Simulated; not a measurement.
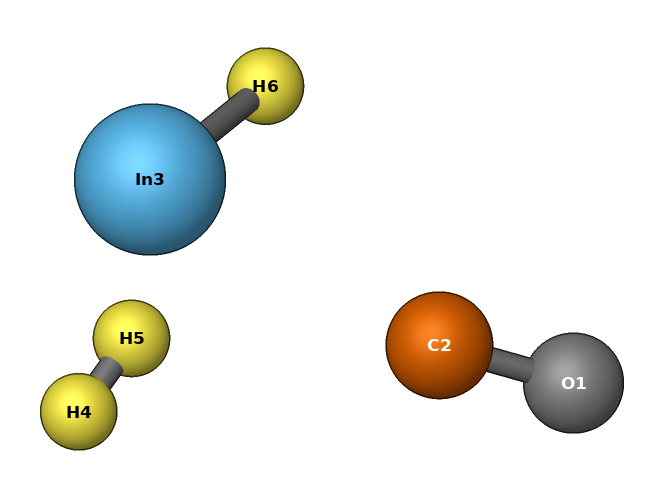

The questions are on Mulliken charges. The geometry was computed by an optimisation with PBE-D4/def2-SVP. No frequency run is at hand to confirm it as a minimum. Level of theory: RKS PBE-D4/def2-SVP, core potentials on In.

List the Mulliken charges.

```tsv
atom	value (e)
O1	0.02
C2	−0.01
In3	0.14
H4	0.00
H5	0.04
H6	−0.18
```

Mulliken values depend strongly on the basis set and can even reverse the polarity of a bond.

Cost: the run behind this (6 atoms in its input) took 90 s of wall time on 2 threads of Intel Xeon at 2.5 GHz. The host was shared, so the time is rough. The program was a development build.
